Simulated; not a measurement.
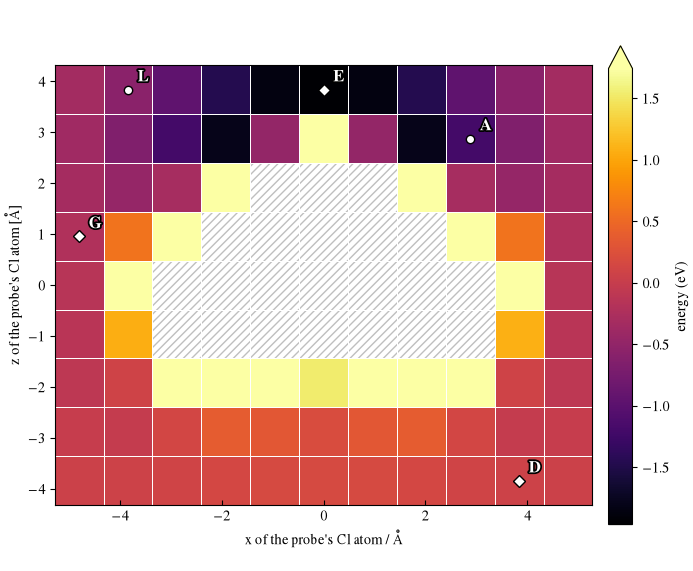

BiCl₂F (SMILES [F][Bi]([Cl])[Cl]) with the probe Cl-. 
- The probe is moved over the plane through the molecule's long axis and the normal of its main plane.
- First axis: x of the probe's Cl atom. Second axis: z of the probe's Cl atom.
- Nothing is relaxed (molecule and probe rigid).
- The scan uses an 11 × 9 grid. At 22 points there is no value (left out of the scan, as a rule where atoms come close).
- Points are written as (first, second).
- Energies are in eV, from molecule and probe far apart, each relaxed in its own basis (no counterpoise correction).
- Energies and slopes of some neighbouring points disagree (a jump in structure or state, or too coarse a mesh).
- Level of theory: RKS B3LYP-D4/def2-SVPD.

Drawn: one coloured cell a grid point, one colour for all values above the top of the scale, hatched blanks where no value was computed, lettered points.

**Is A the lowest point of the computed grid?**

No. A lies 0.76 eV above the lowest grid point, which is at (0.00 Å, 3.84 Å) [nearest 1 Bi at 3.00 Å].

**Rank the lettered points by energy, lowest first.**

E (−1.97 eV), A (−1.20 eV), L (−0.57 eV), G (−0.22 eV), D (0.07 eV).

Timing: the run behind this (5 atoms in its input) took 19 min of wall time on one thread of Arm Neoverse V2. Command: `dft run input.yaml --threads 1 --pin off --max-ram 2560MiB --backend cpu --events-out ev --progress --plain --runs-dir out`. The host was shared, and the program was a development build.
